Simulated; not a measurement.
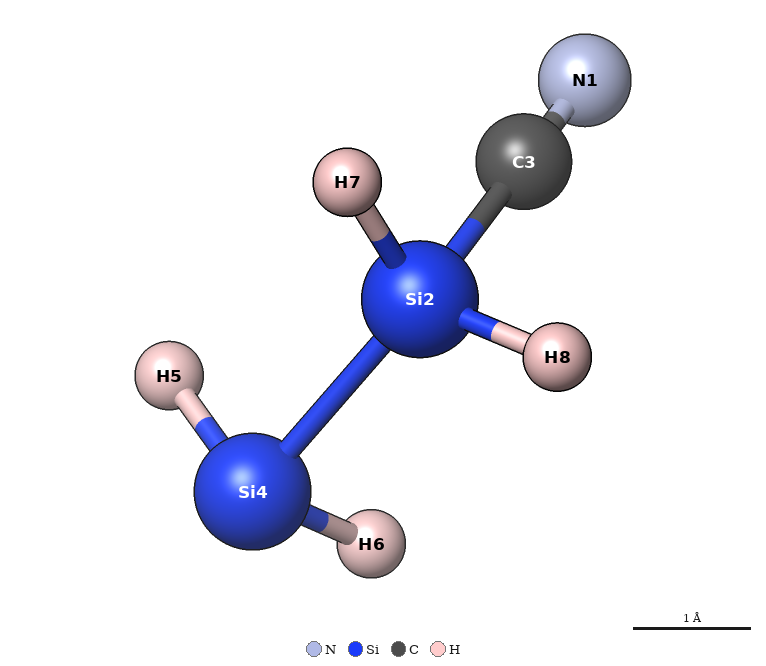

The view is orthographic, and the bar gives the scale. State: charge −1, singlet. The geometry was computed by an optimisation with PBE0-D4/def2-TZVPD. No frequency run is at hand to confirm it as a minimum.

Write Cartesian coordinates in Å in the frame of the picture: x to the right, y up, z towards the viewer, origin at the mean of the atomic positions.

```xyz
8
CH4NSi2
N    1.56   1.99  -1.21
Si   0.14   0.10   0.72
C    1.04   1.29  -0.45
Si  -1.30  -1.55  -0.08
H   -2.02  -0.55  -1.00
H   -0.28  -2.00  -1.13
H   -0.48   1.11   1.64
H    1.33  -0.39   1.50
```

Run time: the PBE0-D4/def2-TZVPD run behind this (8 atoms in its input) took 37 s of wall time on 2 threads of Arm Neoverse V2. The host was shared with other jobs. The program was a development build.
